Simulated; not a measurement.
# RuSe (zincblende): from the first guess to the electronic structure, part 2 of 2

Aim: bring RuSe (zincblende) to zero pressure, then compute its bands, density of states and charges. The start comes from a prototype table, not from a measured structure.

DFT r²SCAN, scalar-relativistic, plane waves, PAW (the target; the first runs use scalar-relativistic PBE). The steps go on from the part before.

### 9 Bands and density of states at the final cell

Contents of input.yaml:

```yaml
crystal:
  lattice:
    - [0.0, 2.7324236492, 2.7324236492]
    - [2.7324236492, 0.0, 2.7324236492]
    - [2.7324236492, 2.7324236492, 0.0]
  atoms:
    - { symbol: Ru, position: [0.0, 0.0, 0.0] }
    - { symbol: Se, position: [0.25, 0.25, 0.25] }
basis:
  ecutwfc: 500
  ecutrho_ratio: 4
kpoints:
  mp_grid: { grid: [10, 10, 10] }
  band_path:
    path:
      - [[0.0, 0.0, 0.0], [-0.5, -0.5, 0.0], [-0.375, -0.375, 0.25]]
      - [[-0.375, 0.0, 0.375], [0.0, 0.0, 0.0], [0.0, 0.0, 0.5], [-0.5, -0.25, 0.25], [-0.5, -0.5, 0.0]]
    npoints: 14
hamiltonian:
  xc: r2scan
scf:
  occupations: { method: gaussian, width: 0.05 }
  n_extra_bands: 11
output:
  forces: true
  stress: true
  eigenvalues: true
  populations: true
  dos: { projected: true, de: 0.02, nscf_kmesh: { grid: [15, 15, 15] } }
  bader: true
  write_density: true
  write_potential: true
  elf: true
  volumetric_format: npy
```

Run with:

```sh
> dft run input.yaml --threads 2 --pin off --max-ram 2662MiB --backend cpu --events-out ev --progress --plain --runs-dir out
```

Standard output:

```text
Warning: RAYON_NUM_THREADS=2 ignored (pool sized by the plan → 2); use --threads N
scf.n_extra_bands = 11 over 16 filled bands (N_el = 32.0): the run solves 27 bands
Engine: dft, aarch64-unknown-linux-gnu
Pseudopotentials: kind: paw
Pseudopotential: Ru, paw, valence charge 16, recommended cutoff 500 eV (meta_gga), Ru.paw
Pseudopotential: Se, paw, valence charge 16, recommended cutoff 500 eV (meta_gga), Se.paw
Functional definition: r2SCAN
  parameter k0 = 0.174
  parameter k1 = 0.065
  parameter a1 = 4.9479
  exchange = r2scan_x(k0 = k0, k1 = k1, a1 = a1)
  correlation = r2scan_c
Crystal: 2 atoms, lattice volume = 40.801 Å³
Basis set: ecut = 500 eV, 1037 PW (Γ), exchange–correlation on 120×120×120 points (64 copies of the dense FFT grid, shifted against one another)
Bands: 27, of which v1, the nominal top of the filled ones, is band 16 counted from 1 (15 counted from 0)
Symmetry: 24 space group operations
Space group: F-43m (ITA 216), of the structure as read, at distance tolerance 3.4e-5 Å
k-points: 47 of 1000 (time reversal used)
Non-local potential: Ru, projectors of the file, l = 0: 3, l = 1: 2, l = 2: 2, l = 3: 1
Non-local potential: Se, projectors of the file, l = 0: 2, l = 1: 2, l = 2: 3, l = 3: 1
PAW form: soft (Blöchl's): semilocal exchange-correlation on the pseudo side does not see the compensation charge
PAW frozen core: Ru, regenerated for the run's functional (the file was generated under x = pbe(κ = 0.804, μ = 0.2195149727645171), c = pbe(β = 0.06672455060314922))
PAW frozen core: Se, regenerated for the run's functional (the file was generated under x = pbe(κ = 0.804, μ = 0.2195149727645171), c = pbe(β = 0.06672455060314922))
PAW one-centre angular grid: Ru, 590 points (default); XC on 160 Gauss nodes
PAW one-centre angular grid: Se, 590 points (default); XC on 160 Gauss nodes
Initial density: superposition of atomic densities (neutral atoms: chi_scale 0, normalization atom), corrected by the library's trained network
Initial wavefunctions: pseudopotential atomic-orbital guess
Functional: x = r2scan, c = r2scan; τ floored in thin density (d = 2e-4 eV/Å³)
SCF iter   1: F=—  HF=-11368.650065 eV  |F-HF|=—  |Δ(HF+E_count)|=         —  Δρ=5.32e-3  dr2=5.31e-3  dr2_τ=2.20e-2  ethr=1.77e-3  ⟨swp⟩=6.1  Hψ=6164  notcnv=0  defer=47
preconditioner: auto → LDOS  [metal: Δε(μ)=0.032 eV  Ē_g=15.532 eV  σ=0.050 eV  W_gap=0.35  n_scr=14 (ndim 8)  ℏωp=21.8 eV  f_vac=0.026  D(μ)=1.92/eV (n_scr^D=14)  β→1.0]
SCF iter   2: F=—  HF=-11368.660678 eV  |F-HF|=—  |Δ(HF+E_count)|=   1.06e-2  Δρ=1.74e-3  dr2=1.17e-3  dr2_τ=2.03e-4  ethr=1.66e-5  ⟨swp⟩=2.0  Hψ=2711  notcnv=0  defer=203
SCF iter   3: F=—  HF=-11368.659782 eV  |F-HF|=—  |Δ(HF+E_count)|=   8.96e-4  Δρ=4.79e-4  dr2=1.31e-4  dr2_τ=1.19e-5  ethr=3.66e-6  ⟨swp⟩=2.0  Hψ=2064  notcnv=0  defer=203
SCF iter   4: F=—  HF=-11368.659780 eV  |F-HF|=—  |Δ(HF+E_count)|=   1.70e-6  Δρ=1.84e-4  dr2=8.81e-6  dr2_τ=1.31e-6  ethr=4.11e-7  ⟨swp⟩=2.0  Hψ=1743  notcnv=0  defer=203
SCF iter   5: F=—  HF=-11368.659786 eV  |F-HF|=—  |Δ(HF+E_count)|=   5.47e-6  Δρ=4.10e-5  dr2=7.07e-7  dr2_τ=1.23e-7  ethr=2.75e-8  ⟨swp⟩=2.1  Hψ=1818  notcnv=0  defer=203
SCF iter   6: F=-11368.659786 eV  HF=-11368.659786 eV  |F-HF|=1.33e-8  |Δ(HF+E_count)|=   2.12e-7  Δρ=1.19e-5  dr2=5.24e-8  dr2_τ=1.84e-9  ethr=3.13e-10  ⟨swp⟩=13.1  Hψ=9873  notcnv=0
SCF 1 converged in 6 iterations: F = -11368.659786 eV  dr2 = 5.24e-8
  Residual-converged pass: ⟨swp⟩=1.0  Hψ=1457  notcnv=0  max |occ|·‖R‖ = 7.0e-9 eV (tolerance 1.0e-8 eV)  dr2=5.24e-8  dr2_τ=1.84e-9  dr2_onsite=1.14e-8  max |Δocc| = 2.3e-10
NSCF: frozen V_eff on 86 k-points
NSCF: frozen V_eff on 120 k-points
SCF converged after 6 iterations
Free energy (F): -11368.659786 eV
Harris-Foulkes:  -11368.659786 eV  (|F-HF|=1.33e-8)
Internal energy: -11368.657380 eV  (E = F + TS)
E sigma→0 (E₀):  -11368.658583 eV
Entropy (-TS):   -0.002406 eV (-1.203 meV/atom)
Fermi energy:    12.898231 eV
--- Per-component energies (eV) ---
  E_band       = -573.504286
  E_kinetic    = 635.988162
  E_local      = -4278.881148  (includes V_loc(G=0)·N_el)
  E_nonlocal   = -245.772594
  E_hartree    = 1845.190550
  E_xc         = -281.486990
  E_vxc        = -371.202170  (∫ρ·V_xc dr)
  E_paw        = -5407.958340  (= ΣΔE_a)
  E_vpaw       = -27.934598  (= ΣTr[D̂ρ^β])
  E_aug_tail   = -0.000126  (compensation charges beyond the density's cutoff)
  E_vtau       = 23.919949  (kinetic-family band-sum trace: ∫τ·v_τ [+ j·A + Jᵃ·Aᵃ] dr)
  E_ewald      = -3633.661168
  E_core_change = -2.075726  (= ΣΔE_core)
  E_smearing   = -0.002406  (= −TS)
  E_closure    = 0.000000  (closes the sum)
  Σ components = -11368.659786   (vs F -11368.659786, Δ=0.00e0)
--- Forces (eV/Å), atoms counted from 1 ---
  atom   1  Ru    -0.00000000     0.00000000     0.00000000
  atom   2  Se     0.00000000     0.00000000     0.00000000
  max |Σ_I F_I| component: 7.17e-17 eV/Å
--- Stress (GPa, compression-positive) ---
        0.002124      -0.000000       0.000000
        0.000000       0.002124      -0.000000
        0.000000      -0.000000       0.002124
  P = ⅓ Tr σ = 0.0021 GPa (0.021 kbar)
--- Band table (eV; the first three rows and the last of 47) ---
  k-point 0: bands = ["-61.8057", "-37.1148", "-37.1148", "-37.1148", "-37.0967", "-37.0967", "-31.0954", "-31.0954", "-31.0954", "-2.8878", "7.1785", "7.1785", "7.1785", "10.9119", "10.9119", "15.2126", "16.5522", "16.5522", "16.5522", "20.9263", "20.9263", "20.9263", "26.2666", "27.2497", "27.2497", "27.2497", "27.4612"]
  k-point 1: bands = ["-61.8056", "-37.1147", "-37.1147", "-37.1141", "-37.0967", "-37.0967", "-31.0994", "-31.0961", "-31.0961", "-2.8173", "7.0784", "7.2243", "7.2243", "10.8887", "10.8887", "15.2131", "16.3833", "16.4085", "16.4085", "20.6596", "21.0988", "21.0988", "26.1660", "26.2468", "26.2468", "28.0434", "28.7786"]
  k-point 2: bands = ["-61.8053", "-37.1142", "-37.1142", "-37.1123", "-37.0967", "-37.0967", "-31.1098", "-31.0978", "-31.0978", "-2.6288", "6.8650", "7.3384", "7.3384", "10.8664", "10.8664", "14.3701", "15.9890", "15.9890", "16.8056", "20.2896", "21.4964", "21.4964", "25.7059", "25.7059", "26.0747", "29.9307", "30.3114"]
  k-point 46: bands = ["-61.8039", "-37.1117", "-37.1114", "-37.1067", "-37.0971", "-37.0965", "-31.1331", "-31.1158", "-31.1120", "-1.8459", "6.6902", "7.5717", "8.4333", "10.5152", "10.8720", "11.6439", "12.5362", "13.6345", "19.8492", "21.3475", "22.1350", "22.8466", "27.8107", "28.1536", "28.5114", "29.2016", "30.3416"]
--- Löwdin populations: 2 sites ---
  site symbol       q [e]
     0     Ru     15.9420
     1     Se     15.8763
  spilling = 0.005679 (of n_electrons = 32.000000)
--- Bader charges: 2 sites ---
  site symbol  charge [e]  shift [e]
     0     Ru      0.2873     0.0025
     1     Se     -0.2873     0.0025
  estimated error of the sums over rays = 2.9e-4 e
```

Wall time 23 s (2 threads of Arm Neoverse V2, shared host); peak memory 0.48 GiB.

In short: volume 20.401 Å³/atom, pressure 0.00 GPa, a metal on this mesh.

Levels next to the Fermi level at the named points, in eV from the Fermi level:

| point | filled | empty |
| --- | --- | --- |
| Γ | -5.72 -1.99 -1.99 | 2.31 3.65 3.65 |
| X | -1.03 -0.43 -0.43 | 5.67 |
| U | -1.74 -1.10 -0.01 | 0.49 6.15 |
| K | -1.74 -1.10 -0.01 | 0.49 6.15 |
| L | -1.70 -1.70 -1.26 | 1.63 1.63 4.54 |
| W | -2.07 -1.25 -0.36 | 0.81 |

Empty levels over 7.0 eV, where the set of bands solved is no longer complete, are left out.

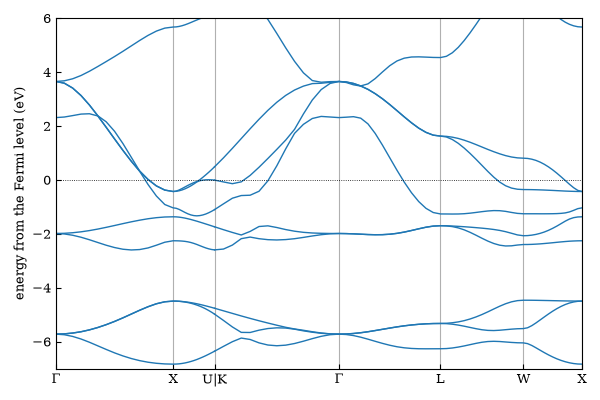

Bands along the path. Levels are joined in order of energy over 14 intervals a leg, so crossings can look like kinks. Deeper bands lie below the window.

States per cell in windows of 1 eV (zero at the Fermi level), total and by projection:

| from | to | total | Ru 4d | Se 4p | Ru 5s |
| --- | --- | --- | --- | --- | --- |
| -7 | -6 | 1.69 | 0.41 | 1.10 | 0.15 |
| -6 | -5 | 3.07 | 1.18 | 1.78 | 0.08 |
| -5 | -4 | 1.24 | 0.39 | 0.83 | 0.01 |
| -4 | -3 | 0.00 | 0.00 | 0.00 | 0.00 |
| -3 | -2 | 1.72 | 1.60 | 0.05 | 0.02 |
| -2 | -1 | 2.96 | 2.76 | 0.09 | 0.04 |
| -1 | 0 | 1.21 | 0.89 | 0.20 | 0.02 |
| 0 | 1 | 1.63 | 1.06 | 0.43 | 0.01 |
| 1 | 2 | 1.60 | 0.89 | 0.59 | 0.01 |
| 2 | 3 | 0.70 | 0.34 | 0.28 | 0.03 |
| 3 | 4 | 0.22 | 0.09 | 0.10 | 0.02 |
| 4 | 5 | 0.31 | 0.02 | 0.05 | 0.16 |
| 5 | 6 | 0.79 | 0.03 | 0.05 | 0.30 |

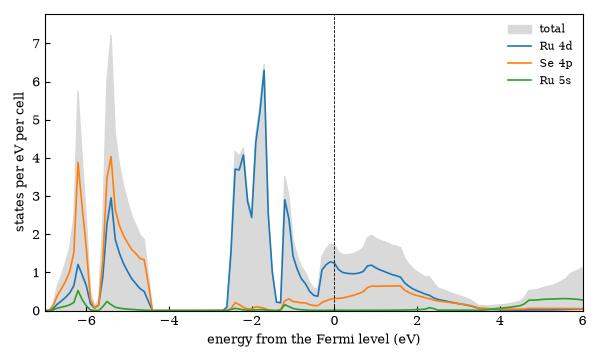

Total and projected density of states, in bins of 0.1 eV; the range shown is -7 to 6 eV.

The projection uses the shells of the potentials' files: it has no valence p orbitals on Ru, so such weight is missing from the shares.

Axes a, b and c in the maps are those of this run's conventional cell (a, b, c = 5.465, 5.465, 5.465 Å).

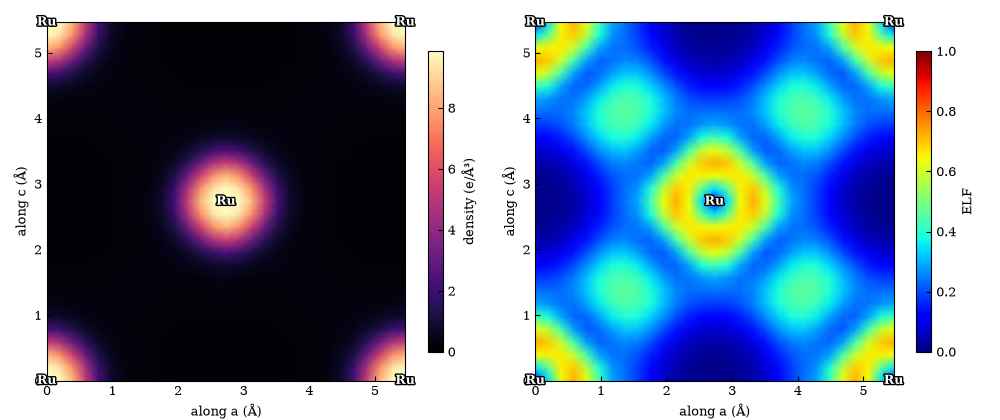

Density (left) and ELF (right) in a lattice plane of the grid's cell (edges 5.46 and 5.46 Å, at 0.000 of the third edge), which holds Ru. Only atoms in the plane are labelled. Both are smooth fields of the valence electrons: close to the nuclei they are not physical.

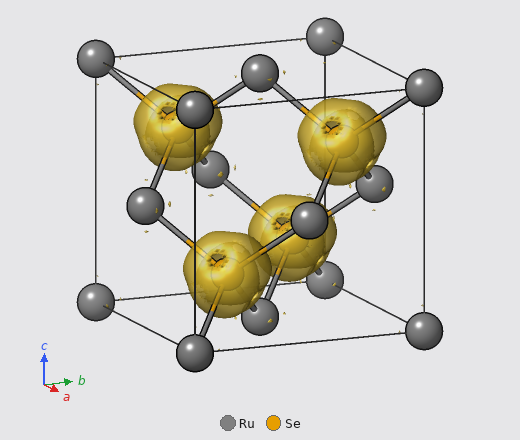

Surface of ELF = 0.72, drawn in one cell.

Maxima of ELF outside the ion cores: 0.78 on the Se–Ru line, 0.8 Å from Se; 0.78 in the shell around Se, 0.8 Å from Se.

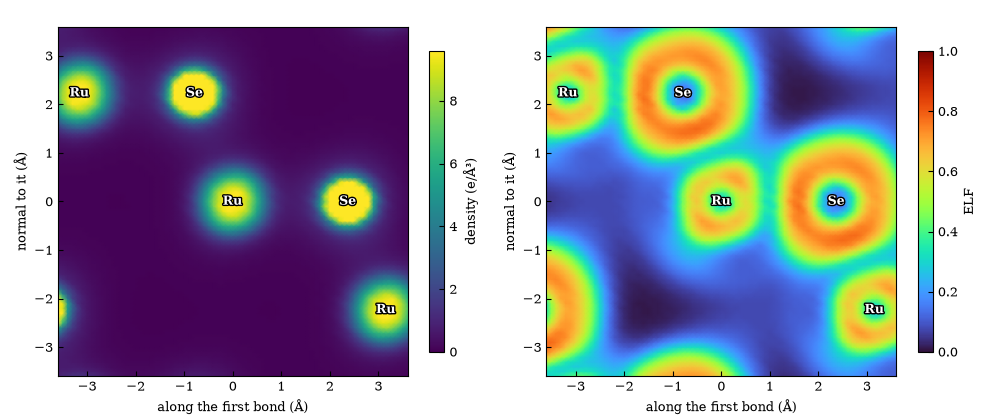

Density and ELF in the plane through atom 1 (Ru) and two of its nearest Se neighbours; the density scale stops at 9.59 e/Å³.

### 10 Summary of results

What follows sums up all 2 parts. Changes of volume or cell count from the first structure of part 1.

| quantity | value |
| --- | --- |
| space group | F-43m (No. 216) |
| conventional cell | a = 5.465 Å, b = 5.465 Å, c = 5.465 Å, α = 90.00°, β = 90.00°, γ = 90.00° |
| volume | 20.401 Å³/atom |
| pressure | 0.00 GPa |
| gap | none (metal) |
| states at the Fermi level | about 1.4 (mean within 0.5 eV; 1.7 at the level itself) per eV per cell |
| Bader charges | Ru +0.29; Se -0.29 e |
| highest ELF outside the cores | 0.78, about 0.8 Å from Se |

**Reading.** Over the 6 runs shown the cell moved from 24.07 to 20.40 Å³/atom, a change of -15.2 %, where the pressure is zero within 0.01 GPa. It comes out metallic; the largest share of the states at the Fermi level is Ru 4d (75 % of the projected weight). The Bader partition leaves Ru most positive, at +0.29 e.
